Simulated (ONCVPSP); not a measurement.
# Pseudopotential generation, with input and output: Mo

System: molybdenum (Mo, Z = 42), core [Ar] 3d10, reference valence 4s2 4p6 4d5 5s0.75 5p0.25, valence charge 14.
Method: ONCV potential, BLYP, scalar-relativistic, made with ONCVPSP 4.0.1.

## The input
```
# ATOM AND REFERENCE CONFIGURATION
# atsym  z   nc   nv     iexc    psfile
  Mo 42.00    6    5  -106131      upf
#
#   n    l    f
    1    0    2.00
    2    0    2.00
    2    1    6.00
    3    0    2.00
    3    1    6.00
    3    2   10.00
    4    0    2.00
    4    1    6.00
    4    2    5.00
    5    0    0.75
    5    1    0.25
#
# PSEUDOPOTENTIAL AND OPTIMIZATION
# lmax
    2
#
#   l,   rc,      ep,       ncon, nbas, qcut
    0    1.75    0.00    4    8    5.60
    1    2.30    0.00    4    8    7.00
    2    2.35    0.00    4    9    5.40
#
# LOCAL POTENTIAL
# lloc, lpopt,  rc(5),   dvloc0
    4    5    1.50    0.00
#
# VANDERBILT-KLEINMAN-BYLANDER PROJECTORs
# l, nproj, debl
    0    3    2.40
    1    2    3.90
    2    2    0.20
#
# MODEL CORE CHARGE
# icmod, fcfact, rcfact
    0    0.00    0.00
#
# LOG DERIVATIVE ANALYSIS
# epsh1, epsh2, depsh
   -4.00    5.00    0.02
#
# OUTPUT GRID
# rlmax, drl
    6.00    0.01
#
# TEST CONFIGURATIONS
# ncnf
    4
# nvcnf
#   n    l    f
    5
    4    0    2.00
    4    1    6.00
    4    2    5.00
    5    0    1.00
    5    1    0.00
#
    5
    4    0    2.00
    4    1    6.00
    4    2    5.00
    5    0    0.00
    5    1    0.00
#
    5
    4    0    2.00
    4    1    6.00
    4    2    4.00
    5    0    0.00
    5    1    0.00
#
    5
    4    0    2.00
    4    1    6.00
    4    2    3.00
    5    0    0.00
    5    1    0.00
#
```

Hardware: 1 CPU thread, shared host.

Command:
```bash
oncvpsp.x < Mo.dat > Mo.out
```

## Output (extracts)
```
ONCVPSP  (Optimized Norm-Conservinng Vanderbilt PSeudopotential)
scalar-relativistic version 4.0.1

#   n    l    f        energy (Ha)
    1    0    2.00    -7.2862147E+02
    2    0    2.00    -1.0291468E+02
    2    1    6.00    -9.2015823E+01
    3    0    2.00    -1.7514443E+01
    3    1    6.00    -1.3944014E+01
    3    2   10.00    -8.1317458E+00
    4    0    2.00    -2.3742164E+00
    4    1    6.00    -1.4226812E+00
    4    2    5.00    -1.4617331E-01
    5    0    0.75    -1.5827038E-01
    5    1    0.25    -4.4474161E-02

Reference configufation results
  iterations    39
  all-electron total energy (Ha)   -4.04912396D+03

Begin loop to  construct optimized pseudo wave functions
and semi-local pseudopoentials for all angular momenta

   Wellstate for l =  0  n =  7
     eigenvalue =   2.2417
     asymptotic potential =   2.7417
     half-point radius =  4.2258

Calculating optimized projector #   1

 for l=   0

    Fraction of norm inside rc  0.938339
    Optimizing pswf for qcut=   5.60 a_B^-1,  ecut=  15.68 Ha
    Residual kinetic energy error=  2.01D-04 Ha

    Energy error per electron        Cutoff
         Ha          eV             Ha
         0.01000     0.27211        8.79
         0.00100     0.02721       13.17
         0.00010     0.00272       24.03
         0.00001     0.00027       58.12

Calculating optimized projector #   2

 for l=   0

    Fraction of norm inside rc  0.048331
    Optimizing pswf for qcut=   5.60 a_B^-1,  ecut=  15.68 Ha
    Residual kinetic energy error=  1.25D-04 Ha

    Energy error per electron        Cutoff
         Ha          eV             Ha
         0.01000     0.27211        3.91
         0.00100     0.02721       11.98
         0.00010     0.00272       16.58
         0.00001     0.00027       46.26

Calculating optimized projector #   3

 for l=   0

    Fraction of norm inside rc  0.085880
    Optimizing pswf for qcut=   5.60 a_B^-1,  ecut=  15.68 Ha
    Residual kinetic energy error=  1.00D-03 Ha

    Energy error per electron        Cutoff
         Ha          eV             Ha
         0.01000     0.27211       10.49
         0.00100     0.02721       15.74
         0.00010     0.00272       28.42
         0.00001     0.00027       52.95

Calculating optimized projector #   1

 for l=   1

    Fraction of norm inside rc  0.974264
    Optimizing pswf for qcut=   7.00 a_B^-1,  ecut=  24.48 Ha
    Residual kinetic energy error=  4.34D-09 Ha

    Energy error per electron        Cutoff
         Ha          eV             Ha
         0.01000     0.27211       10.10
         0.00100     0.02721       13.26
         0.00010     0.00272       15.98
         0.00001     0.00027       18.50

Calculating optimized projector #   2

 for l=   1

    Fraction of norm inside rc  0.037445
    Optimizing pswf for qcut=   7.00 a_B^-1,  ecut=  24.48 Ha
    Residual kinetic energy error=  1.03D-09 Ha

    Energy error per electron        Cutoff
         Ha          eV             Ha
         0.01000     0.27211        5.84
         0.00100     0.02721        9.33
         0.00010     0.00272       12.44
         0.00001     0.00027       15.13

   Wellstate for l =  2  n =  5
     eigenvalue =   0.0538
     asymptotic potential =   0.5538
     half-point radius = 21.9168

Calculating optimized projector #   1

 for l=   2

    Fraction of norm inside rc  0.721002
    Optimizing pswf for qcut=   5.39 a_B^-1,  ecut=  14.55 Ha
    Residual kinetic energy error=  7.77D-05 Ha

    Energy error per electron        Cutoff
         Ha          eV             Ha
         0.01000     0.27211        9.92
         0.00100     0.02721       12.25
         0.00010     0.00272       14.56
         0.00001     0.00027       48.98

Calculating optimized projector #   2

 for l=   2

    Fraction of norm inside rc  0.026597
    Optimizing pswf for qcut=   5.39 a_B^-1,  ecut=  14.55 Ha
    Residual kinetic energy error=  4.81D-06 Ha

    Energy error per electron        Cutoff
         Ha          eV             Ha
         0.01000     0.27211        5.70
         0.00100     0.02721        9.29
         0.00010     0.00272       11.89
         0.00001     0.00027       13.99

Construct Vanderbilt / Kleinmman-Bylander projectors

B matrix Hermiticity error, ll=   0
   1   2    1.8957E-04
   1   3    4.5278E-04
   2   3   -8.1848E-05

  Orthonormal projector coefficients  1.3874E+01  4.6699E+00  1.1504E+00

B matrix Hermiticity error, ll=   1
   1   2    6.3497E-05

  Orthonormal projector coefficients  2.7188E+00  3.5344E-01

B matrix Hermiticity error, ll=   2
   1   2    4.9538E-06

  Orthonormal projector coefficients -8.7417E+00 -1.2326E+00

Pseudoatom total energy  -67.891795

Diagnostic tests using Vanderbilt-Kleinman-Bylander pseudopotentials
  1 or more projectors used as specified by nproj input data

   l    rcore       rmatch      e in        delta e   norm test  slope test

   0   1.7502672   1.8034092  -2.3742164   0.0000019   1.0001510   1.0001446
   0   1.7502672   1.8034092  -0.1582704   0.0000028   1.0000355   1.0000293
   0   1.7502672   1.8034092   2.2417296   0.0000522   1.0002599   1.0002599

   1   2.3046845   2.3746597  -1.4226812   0.0000012   1.0001156   1.0001104
   1   2.3046845   2.3746597  -0.0444742   0.0000008   1.0000200   1.0000155

   2   2.3604967   2.4321665  -0.1461733  -0.0000010   1.0000573   1.0000594
   2   2.3604967   2.4321665   0.0538267  -0.0000003   1.0000873   1.0000873

 Testing for bound ghosts
   n   l    E NL Schr. Eq   E Basis Diag.   E Cutoff

   1   0       -2.374215       -2.374214    114.45
   2   0       -0.158268       -0.093934    114.45

   2   1       -1.422680       -1.422680     57.45
   3   1       -0.044473        0.003401     57.45

       2                       -1.351407     79.56  WARNING - GHOST(-)
   3   2       -0.146174       -0.145119     79.56

 Testing for highly-localized positive-energy ghosts
       l    <radius>/rc     E Basis Diag.   E Cutoff

       0        0.730517       14.349308    114.45  WARNING - GHOST(+)

Test configuration 0

   n   l     f        eae           eps        diff
   1   0  2.0000 -728.62146680
   2   0  2.0000 -102.91467632
   2   1  6.0000  -92.01582317
   3   0  2.0000  -17.51444271
   3   1  6.0000  -13.94401419
   3   2 10.0000   -8.13174581
   4   0  2.0000   -2.37421637   -2.37421452    1.85D-06
   4   1  6.0000   -1.42268118   -1.42268003    1.15D-06
   4   2  5.0000   -0.14617331   -0.14617431   -1.00D-06
   5   0  0.7500   -0.15827038   -0.15826753    2.84D-06
   5   1  0.2500   -0.04447416   -0.04447337    7.86D-07

    Total energies and differences
      AE_ref= -4.04912396D+03  AE_tst= -4.04912396D+03  dif=  0.00D+00
      PS_ref= -6.78917946D+01  PS_tst= -6.78917946D+01  dif= -2.32D-12
      PSP excitation error=  2.32D-12

Test configuration 1

   n   l     f        eae           eps        diff
   1   0  2.0000 -728.60823229
   2   0  2.0000 -102.90188562
   2   1  6.0000  -92.00301477
   3   0  2.0000  -17.50148475
   3   1  6.0000  -13.93106048
   3   2 10.0000   -8.11882971
   4   0  2.0000   -2.36093973   -2.36084213    9.76D-05
   4   1  6.0000   -1.40928687   -1.40923688    5.00D-05
   4   2  5.0000   -0.13353130   -0.13351610    1.52D-05
   5   0  1.0000   -0.14890583   -0.14891017   -4.34D-06

    Total energies and differences
      AE_ref= -4.04912396D+03  AE_tst= -4.04915211D+03  dif= -2.82D-02
      PS_ref= -6.78917946D+01  PS_tst= -6.79199527D+01  dif= -2.82D-02
      PSP excitation error=  5.21D-06

Test configuration 2

   n   l     f        eae           eps        diff
   1   0  2.0000 -728.86037257
   2   0  2.0000 -103.15029053
   2   1  6.0000  -92.25166235
   3   0  2.0000  -17.75082006
   3   1  6.0000  -14.18037813
   3   2 10.0000   -8.36786055
   4   0  2.0000   -2.61243395   -2.61302911   -5.95D-04
   4   1  6.0000   -1.66179934   -1.66206556   -2.66D-04
   4   2  5.0000   -0.38102486   -0.38118293   -1.58D-04

    Total energies and differences
      AE_ref= -4.04912396D+03  AE_tst= -4.04889726D+03  dif=  2.27D-01
      PS_ref= -6.78917946D+01  PS_tst= -6.76650766D+01  dif=  2.27D-01
      PSP excitation error= -2.29D-05

Test configuration 3

psatom: WARNING lschvkbb convergence error n,l,iter=   3   1   4
ea(ii),et,emin,emax -4.839622E-02 -5.323584E-02 -5.323584E-02 -5.323584E-02
run_config: WARNING for fully non-local PS atom, stg. 1
 WARNING no output for configuration 4

Test configuration 4

psatom: WARNING lschvkbb convergence error n,l,iter=   3   1   3
ea(ii),et,emin,emax -4.447337E-02 -4.892071E-02 -4.892071E-02 -4.892071E-02
run_config: WARNING for fully non-local PS atom, stg. 1
 WARNING no output for configuration 5
```

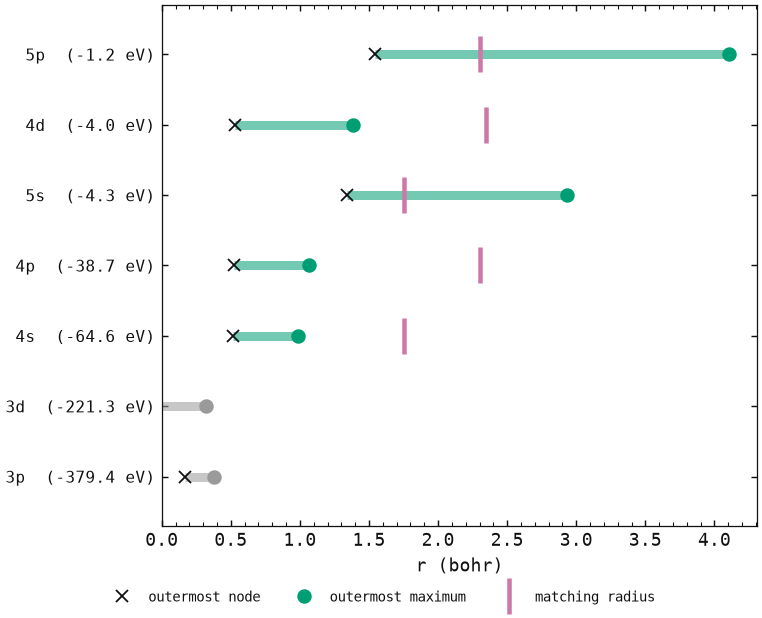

Figure 1. Outer shells of the all-electron reference atom: each bar runs from the outermost node (or the nucleus) to the outermost maximum of u(r); the tick is the radius chosen for the pseudo-wave. Shells without a tick have no pseudo-wave of their own. Levels, nodes and maxima are from ld1.x, scalar-relativistic.

- Radii against the shells: 4s: 1.75 bohr, outside the maximum; 4p: 2.30 bohr, outside the maximum; 5s: 1.75 bohr, between node and maximum; 4d: 2.35 bohr, outside the maximum; 5p: 2.30 bohr, between node and maximum.

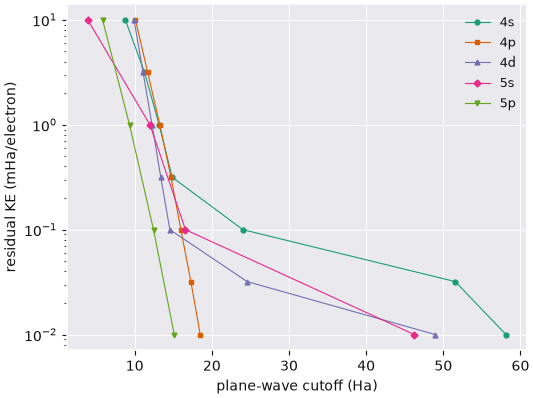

Figure 2. Residual kinetic energy of the pseudo-waves (the first of each channel, and further valence shells) beyond the plane-wave cutoff, as the generator prints it.

- Cutoffs for 1 mHa per electron: 4p: 13 Ha; 4s: 13 Ha; 4d: 12 Ha; 5s: 12 Ha; 5p: 9.3 Ha.
- Cutoffs for the occupied states: 13 Ha for 1 mHa and 24 Ha for 0.1 mHa per electron. The first is set by 4p. The potential isn't sound: its ghost test gives GHOST(-) flagged for d at -36.8 eV; no localised positive-energy state flagged (flags above 300 eV left out).

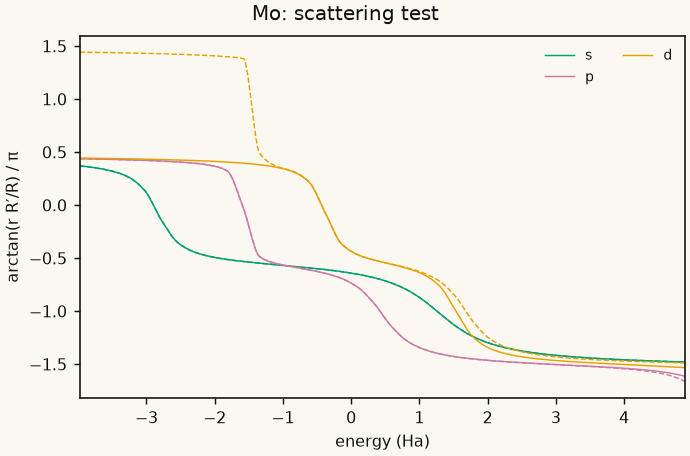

Figure 3. Unwrapped phase arctan(r R′/R) in units of π against energy, all-electron (solid) and pseudo (dashed); the pseudo phase is matched to the all-electron one at the reference energy. Here R(r) is the radial function. A near-vertical step is a level narrower than the spacing of the points behind the curves. Not drawn: f: not judged.

- Ghost states: Going away from the reference energies, the phases part by more than π/2 in: d at about -1.5 Ha (below its reference energy, pseudo phase higher, at the flagged ghost). Such a step is either a state that only one of the two atoms has or an ordinary level shifted in energy. The separate test gives: GHOST(-) flagged for d at -36.8 eV; no localised positive-energy state flagged (flags above 300 eV left out).
- Range over which the phases agree within 0.05 rad: s: over the whole range drawn; p: up to about 4.5 Ha; d: between about -1.2 and 1.1 Ha.

## Results in brief

- outcome: generated, with a ghost state
- cutoffs needed: 13 Ha and 24 Ha (the cutoffs at which the residual kinetic energy of the hardest occupied pseudo-wave falls to 1 and 0.1 mHa per electron)
- ghost test: GHOST(-) flagged for d at -36.8 eV; no localised positive-energy state flagged (flags above 300 eV left out)
- configuration tests: 2 of 4 tests not solved
- largest excitation error among the tests solved: -0.6 meV (all-electron minus pseudo) for 4s2 4p6 4d5 5s0 5p0
- range over which the phases arctan(r R′/R) at the test radius agree within 0.05 rad (a looser test near the poles than one of phase shifts): s: over the whole range computed; p: up to about 4.5 Ha; d: between about -1.2 and 1.1 Ha; f: not judged, local potential alone
- wall time: 5.7 s

## Notes

The potential has a bound ghost state, so it can't be used as it stands. Warnings of the program, in the generation or the tests: psatom: WARNING lschvkbb convergence error n,l,iter= 3 1 3; psatom: WARNING lschvkbb convergence error n,l,iter= 3 1 4.
